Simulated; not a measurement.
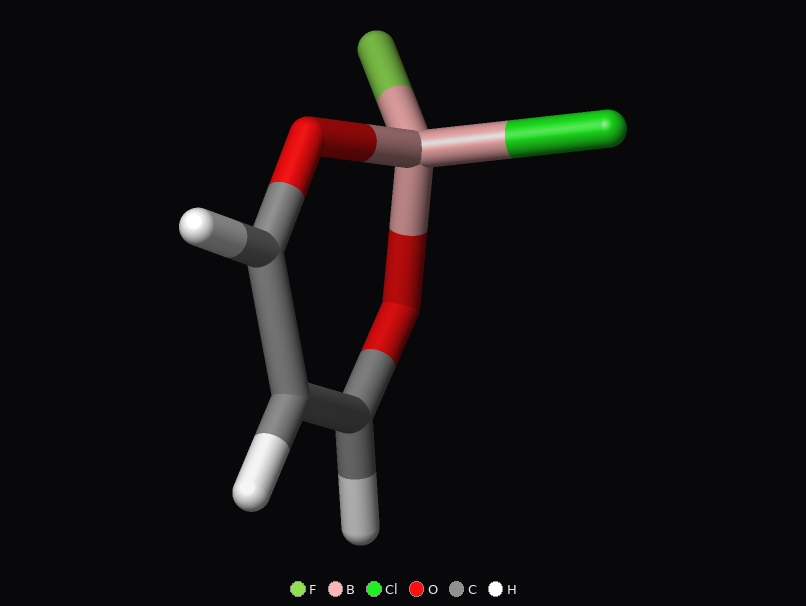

The structure as it stands in the input.

The calculation was set up as follows.

```yaml
crystal:
  periodic: [false, false, false]
  atoms:
    - {symbol: F, position_ang: [-1.209520, -2.298003, -0.554607]}
    - {symbol: B, position_ang: [-0.588146, -1.127135, -0.778494]}
    - {symbol: Cl, position_ang: [-0.361490, -0.704368, -2.546062]}
    - {symbol: O, position_ang: [-1.387362, -0.018971, -0.134860]}
    - {symbol: C, position_ang: [-0.810717, 0.967401, 0.424253]}
    - {symbol: C, position_ang: [0.549810, 1.021851, 0.667221]}
    - {symbol: C, position_ang: [1.268273, -0.135369, 0.427049]}
    - {symbol: O, position_ang: [0.776200, -1.166609, -0.131935]}
    - {symbol: H, position_ang: [-1.476357, 1.767683, 0.746196]}
    - {symbol: H, position_ang: [1.001118, 1.873904, 1.150572]}
    - {symbol: H, position_ang: [2.303490, -0.237285, 0.751268]}
basis:
  gaussian: {orbitals: "6-31G*"}
hamiltonian: {xc: {name: revPBE}}
md: {timestep: 0.5 fs, n_steps: 30, ensemble: nve, temperature: 1500, initial_velocities: maxwell_boltzmann, seed: 617}
```

Command:

```sh
dft run in.yaml --threads 4 --pin off --events-out ev --progress --plain --max-ram 11315MiB
```

Output (its end):

```
mean field -23166.23608752 eV, -851.3434735774 hartree, gradient 1.6e-5 eV, S^2 0.000000; 1 other end points of the search recorded, 0 dependent functions left out
the calculation of the forces begins
reference -23166.23611850 eV, -851.3434747160 hartree; 34, 34 occupied and 96, 96 virtual orbitals, 1383 factors
md step    30: t =    15.00 fs  T =   613.4 K  F+E_penalty+E_count = -23166.23608752 eV  E_kin = 0.713563 eV  conserved = -23165.52252403 eV  (57 SCF iters)
Total energy: -23166.23611850 eV, -851.3434747160 hartree
Atom 0 at    -1.340255    -2.188141    -0.485733 Å, force     1.227027    -1.012230    -0.955228 eV/Å
Atom 1 at    -0.498628    -1.161212    -0.823319 Å, force    -1.077920    -0.414564     1.093839 eV/Å
Atom 2 at    -0.326768    -0.691531    -2.664543 Å, force     0.071702    -0.311057     1.647628 eV/Å
Atom 3 at    -1.530500    -0.074545    -0.033274 Å, force     1.027801    -0.009544    -1.076507 eV/Å
Atom 4 at    -0.919598     0.898109     0.482447 Å, force     3.047319     1.902847     1.004949 eV/Å
Atom 5 at     0.537148     1.044040     0.648888 Å, force     0.739326    -1.176721    -1.027998 eV/Å
Atom 6 at     1.416411    -0.084274     0.388641 Å, force    -2.894941     0.641665     0.572049 eV/Å
Atom 7 at     0.903866    -1.273127    -0.017994 Å, force    -0.240609     1.927995    -0.867702 eV/Å
Atom 8 at    -1.461354     1.746596     0.909630 Å, force    -0.786471     0.006229     0.059815 eV/Å
Atom 9 at     1.030457     2.022879     0.919421 Å, force    -0.834587    -0.928779    -0.011674 eV/Å
Atom 10 at     2.470725     0.003349     0.730218 Å, force    -0.278647    -0.625842    -0.439171 eV/Å
Dipole moment:     0.428963     0.781701     0.687348 e Å
```

The calculation finished and met its thresholds.

The calculation behind this (11 atoms in its input) took 58 s (wall time) on 4 threads of Arm Neoverse V2. The host was shared, so the time is rough. The program was a development build.
